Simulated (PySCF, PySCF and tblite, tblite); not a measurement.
# C4H7NO: a path driven as a shift of bonds, and NMR exchange

How fast is a shift of bonds in C4H7NO (`CN/C=C\C=O`), and when do the exchanging lines merge?

Computed with tblite 0.8.0 (tight binding) and PySCF 2.14.0 (DFT, with response routines of our own); each step states its level. Atoms count from 0 throughout.

### Step 1. The molecule as given

13 atoms, charge 0, multiplicity 1; geometry from: force field or distance geometry start.

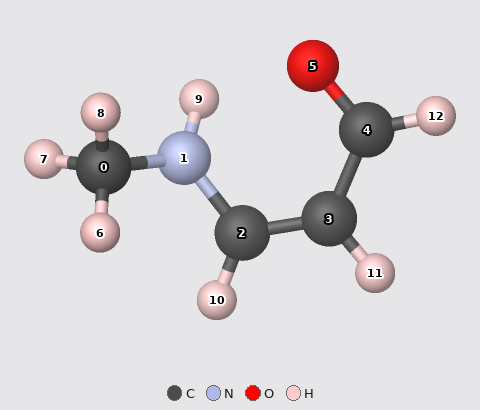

The starting geometry (carbon dark grey, nitrogen light blue, oxygen red, hydrogen pink), atoms numbered.

### Step 2. GFN2-xTB relaxation, start minimum

Job settings and geometry (Å):

```
{"job": {"xc": "GFN2-xTB", "basis": "xTB", "kind": "relax"}, "charge": 0, "multiplicity": 1}
C      1.957900    -0.274100    -0.025200
N      0.571300    -0.362000    -0.486800
C     -0.187500     0.843700    -0.460100
C     -1.415300     0.800700     0.048000
C     -1.997500    -0.422900     0.613700
O     -1.294300    -1.458300     0.572400
H      2.218600     0.742700     0.299600
H      2.638800    -0.567400    -0.842200
H      2.135900    -1.001700     0.812500
H      0.145500    -1.264600    -0.797000
H      0.214700     1.774600    -0.873000
H     -2.017100     1.682500     0.080800
H     -2.975400    -0.492800     1.039700
```

On the command line:

```bash
OMP_NUM_THREADS=1 python ens_run.py task.json out
```

One launch serves the whole session.

Output:

```text
step      E/eV     max force
  0    -518.22350    3.629
  1    -518.49281    2.886
  2    -518.64414    1.224
  3    -518.76244    0.837
  4    -518.83519    0.788
  5    -518.88825    0.795
  6    -518.95826    0.921
  7    -519.00453    0.701
  8    -519.04819    0.504
  9    -519.06961    0.402
 10    -519.08225    0.279
 11    -519.08978    0.229
 12    -519.09739    0.269
 13    -519.10667    0.297
 14    -519.11914    0.377
 15    -519.13455    0.404
 16    -519.15286    0.424
 17    -519.17352    0.476
 18    -519.19346    0.369
 19    -519.20836    0.399
 20    -519.22103    0.262
 21    -519.23038    0.251
 22    -519.23680    0.270
 23    -519.24403    0.297
 24    -519.25265    0.283
 25    -519.26051    0.277
 26    -519.26768    0.291
 27    -519.27647    0.261
 28    -519.28839    0.375
 29    -519.30251    0.359
 30    -519.31216    0.258
 31    -519.31916    0.367
 32    -519.32522    0.195
 33    -519.32957    0.155
 34    -519.33435    0.146
 35    -519.33797    0.124
 36    -519.33987    0.087
 37    -519.34084    0.077
 38    -519.34164    0.100
 39    -519.34259    0.100
 40    -519.34393    0.084
 41    -519.34499    0.087
 42    -519.34595    0.095
 43    -519.34677    0.087
 44    -519.34754    0.059
 45    -519.34814    0.041
 46    -519.34844    0.029
 47    -519.34855    0.025
 48    -519.34864    0.026
 49    -519.34877    0.029
 50    -519.34894    0.028
 51    -519.34908    0.026
 52    -519.34917    0.024
 53    -519.34925    0.022
 54    -519.34933    0.020
 55    -519.34940    0.022
 56    -519.34945    0.018
 57    -519.34949    0.016
 58    -519.34953    0.015
 59    -519.34957    0.014
 60    -519.34960    0.012
 61    -519.34963    0.014
 62    -519.34966    0.014
 63    -519.34970    0.015
 64    -519.34974    0.018
 65    -519.34977    0.017
 66    -519.34980    0.013
 67    -519.34982    0.012
 68    -519.34984    0.011
 69    -519.34986    0.010
 70    -519.34987    0.008
 71    -519.34989    0.010
 72    -519.34991    0.011
 73    -519.34992    0.013
 74    -519.34995    0.013
 75    -519.34998    0.017
 76    -519.35003    0.022
 77    -519.35010    0.023
 78    -519.35015    0.018
 79    -519.35020    0.017
 80    -519.35025    0.018
 81    -519.35033    0.020
 82    -519.35042    0.022
 83    -519.35047    0.022
 84    -519.35052    0.023
 85    -519.35057    0.020
 86    -519.35065    0.024
 87    -519.35075    0.023
 88    -519.35084    0.016
 89    -519.35089    0.016
 90    -519.35092    0.017
 91    -519.35095    0.016
 92    -519.35099    0.012
 93    -519.35101    0.010
 94    -519.35102    0.006
 95    -519.35102    0.004
 96    -519.35103    0.003
 97    -519.35103    0.002
```

Relaxing gained 1.128 eV and moved the atoms by 0.51 Å on average (rms).

### Step 3. Relaxed scan, to the middle

Job settings and geometry (Å):

```
{"job": {"xc": "GFN2-xTB", "basis": "xTB", "coordinate": [["d", [9, 1], 1], ["d", [9, 5], -1]], "kind": "drive"}, "charge": 0, "multiplicity": 1}
C      2.080775    -0.255338    -0.229609
N      0.660446    -0.257660    -0.049566
C     -0.127404     0.808195    -0.096883
C     -1.482918     0.738010     0.084693
C     -2.134698    -0.499082     0.337790
O     -1.585122    -1.596237     0.419503
H      2.431026     0.760054    -0.415730
H      2.360973    -0.885173    -1.077899
H      2.581040    -0.641949     0.662062
H      0.161892    -1.134716     0.134802
H      0.354191     1.761955    -0.289708
H     -2.074542     1.635679     0.035827
H     -3.230048    -0.433252     0.466990
```

Output:

```text
point  coordinate     E/eV
  0     -0.652     -519.33718
  1     -0.501     -519.29614
  2     -0.347     -519.22725
  3     -0.183     -519.14663
  4     -0.008     -519.09022
```

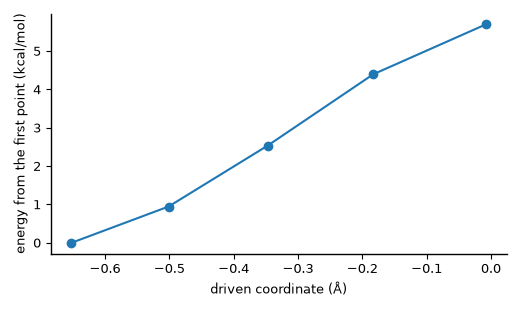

Energy along the scan.

### Step 4. Relaxed scan, from the middle, back

Job settings and geometry (Å):

```
{"job": {"xc": "GFN2-xTB", "basis": "xTB", "coordinate": [["d", [9, 1], 1], ["d", [9, 5], -1]], "kind": "drive"}, "charge": 0, "multiplicity": 1}
C      2.051490    -0.256423    -0.236105
N      0.634701    -0.220532    -0.060519
C     -0.087918     0.853067    -0.116389
C     -1.476916     0.761991     0.077613
C     -2.027617    -0.477261     0.325803
O     -1.349558    -1.556376     0.388788
H      2.465022     0.738197    -0.428786
H      2.298016    -0.914367    -1.072417
H      2.519001    -0.669237     0.660637
H     -0.180640    -1.139926     0.174664
H      0.372420     1.823434    -0.310791
H     -2.095949     1.639710     0.036401
H     -3.104301    -0.565684     0.480096
```

Output:

```text
point  coordinate     E/eV
  0     -0.126     -519.12297
  1     -0.231     -519.16928
  2     -0.332     -519.21982
  3     -0.428     -519.26626
  4     -0.522     -519.30352
  5     -0.616     -519.32993
  6     -0.710     -519.34568
  7     -0.804     -519.35089
```

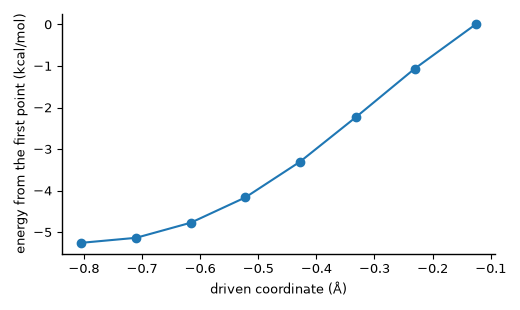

Energy along the scan.

### Step 5. Relaxed scan, from the middle, on

job is that of step 4.

Output:

```text
point  coordinate     E/eV
  0      0.096     -519.08470
  1      0.208     -519.10417
  2      0.314     -519.13787
  3      0.415     -519.17510
  4      0.512     -519.20566
  5      0.608     -519.22535
  6      0.703     -519.23364
  7      0.799     -519.22995
```

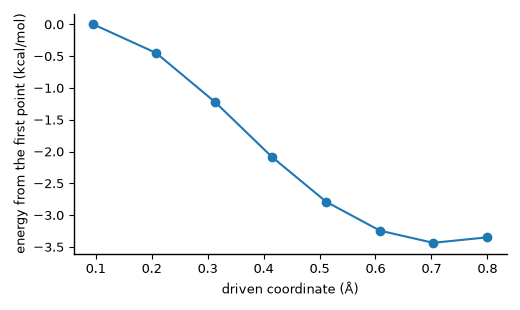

Energy along the scan.

### Step 6. Nudged elastic band, leg 1

Job settings and geometry (Å):

```
{"job": {"xc": "GFN2-xTB", "basis": "xTB", "kind": "neb"}, "charge": 0, "multiplicity": 1}
C      2.081858    -0.255061    -0.247393
N      0.661758    -0.258070    -0.064971
C     -0.127065     0.807119    -0.112297
C     -1.481173     0.737487     0.080260
C     -2.129790    -0.498058     0.348964
O     -1.578948    -1.594526     0.431675
H      2.430531     0.759918    -0.438623
H      2.361167    -0.888291    -1.093424
H      2.584225    -0.637244     0.645091
H      0.165179    -1.134356     0.128128
H      0.352856     1.759901    -0.314140
H     -2.073640     1.634645     0.030127
H     -3.223564    -0.431200     0.491216
```

Output:

```text
image   E - E0 / eV
  0       0.0000
  1       0.0118
  2       0.1091
  3       0.2671
  4       0.1864
  5       0.1303
  6       0.1171
```

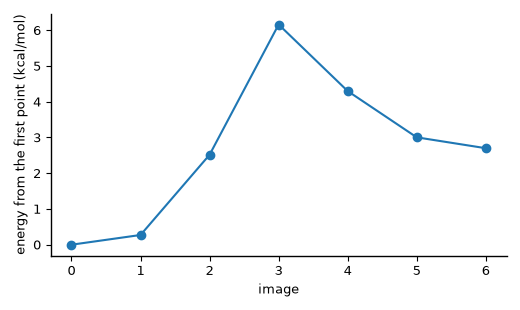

Energy along the band.

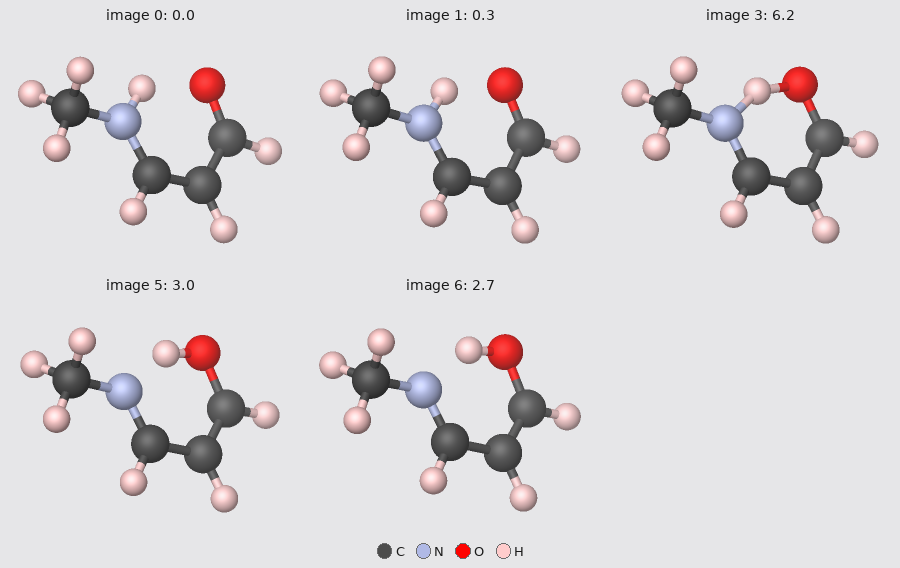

Images along the band, with energies in kcal/mol.

### Step 7. Saddle search, leg 1

Job settings and geometry (Å):

```
{"job": {"xc": "GFN2-xTB", "basis": "xTB", "kind": "saddle"}, "charge": 0, "multiplicity": 1}
C      2.052226    -0.254438    -0.236792
N      0.636207    -0.222420    -0.052472
C     -0.082982     0.849204    -0.113594
C     -1.476368     0.760393     0.085609
C     -2.029268    -0.472201     0.339855
O     -1.347638    -1.555682     0.409090
H      2.469519     0.738511    -0.434070
H      2.292929    -0.916589    -1.071672
H      2.520903    -0.665891     0.659719
H     -0.212141    -1.156093     0.196860
H      0.373972     1.821597    -0.315486
H     -2.092467     1.639605     0.041666
H     -3.104892    -0.565996     0.491287
```

Output:

```text
step      E/eV     max force
  0    -519.08388   0.0379
  1    -519.08450   0.0033
lowest wavenumbers (cm-1): -1339.7 131.9 163.2 272.2 310.1 460.3
```

Point group Cs; 1 imaginary mode, 1340i cm⁻¹, carried by H9. Steps downhill from it reached both ends.

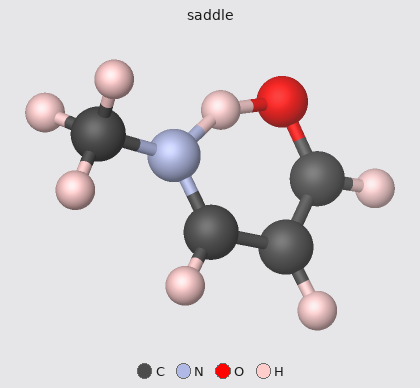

The saddle point.

### Step 8. DFT refinement, start: PBE0-D3(BJ)/def2-SVP

Job settings and geometry (Å):

```
{"job": {"xc": "PBE0", "basis": "def2-SVP", "kind": "refine"}, "charge": 0, "multiplicity": 1}
C      2.080775    -0.255338    -0.229609
N      0.660446    -0.257660    -0.049566
C     -0.127404     0.808195    -0.096883
C     -1.482918     0.738010     0.084693
C     -2.134698    -0.499082     0.337790
O     -1.585122    -1.596237     0.419503
H      2.431026     0.760054    -0.415730
H      2.360973    -0.885173    -1.077899
H      2.581040    -0.641949     0.662062
H      0.161892    -1.134716     0.134802
H      0.354191     1.761955    -0.289708
H     -2.074542     1.635679     0.035827
H     -3.230048    -0.433252     0.466990
```

Output:

```text
step      E/eV     max force
  0     -7784.24370   0.5242
  1     -7784.27036   0.1405
  2     -7784.27078   0.0133
```

Run time: 22 s. Hardware: 1 thread of Arm Neoverse V1, shared host; peak memory 0.55 GiB.

Gain 0.027 eV; displacement 0.02 Å root mean square.

DFT refinement, saddle of leg 1: PBE0-D3(BJ)/def2-SVP:

Job settings and geometry (Å):

```
{"job": {"xc": "PBE0", "basis": "def2-SVP", "kind": "refine"}, "charge": 0, "multiplicity": 1}
C      2.052048    -0.252037    -0.236239
N      0.635908    -0.231110    -0.050975
C     -0.081612     0.841347    -0.111422
C     -1.475519     0.759647     0.085820
C     -2.032436    -0.470913     0.338693
O     -1.352852    -1.556402     0.406037
H      2.455817     0.746250    -0.435589
H      2.297076    -0.910137    -1.072842
H      2.527546    -0.657343     0.659711
H     -0.216712    -1.162812     0.197796
H      0.380962     1.810571    -0.313810
H     -2.082483     1.645426     0.037820
H     -3.107744    -0.562486     0.495001
```

Output:

```text
step      E/eV     max force
  0     -7783.95072   0.8036
  1     -7783.98165   0.1493
  2     -7783.98214   0.0515
  3     -7783.98238   0.0214
  4     -7783.98238   0.0077
```

Run time: 37 s. Hardware: 1 thread of Arm Neoverse V1, shared host; peak memory 0.57 GiB.

The energy fell by 0.032 eV, and the atoms moved 0.03 Å (root mean square).

DFT refinement, end: PBE0-D3(BJ)/def2-SVP:

Job settings and geometry (Å):

```
{"job": {"xc": "PBE0", "basis": "def2-SVP", "kind": "refine"}, "charge": 0, "multiplicity": 1}
C      2.114319    -0.175622    -0.265448
N      0.702196    -0.252696    -0.067020
C     -0.023815     0.792992    -0.121230
C     -1.444191     0.731838     0.077306
C     -2.073001    -0.434510     0.329761
O     -1.469277    -1.606991     0.418070
H      2.469514     0.844750    -0.460207
H      2.382416    -0.818143    -1.106525
H      2.612008    -0.567025     0.624076
H     -0.497122    -1.436464     0.263902
H      0.407738     1.783014    -0.321507
H     -2.006510     1.647795     0.020298
H     -3.144617    -0.485928     0.480844
```

Output:

```text
step      E/eV     max force
  0     -7783.95920   0.9739
  1     -7784.01145   0.1480
  2     -7784.01269   0.0774
  3     -7784.01307   0.0132
```

It took 30 s on 1 thread of Arm Neoverse V1, shared host; peak memory 0.57 GiB.

Gain 0.054 eV; displacement 0.05 Å root mean square.

[end of part 1 of 2]
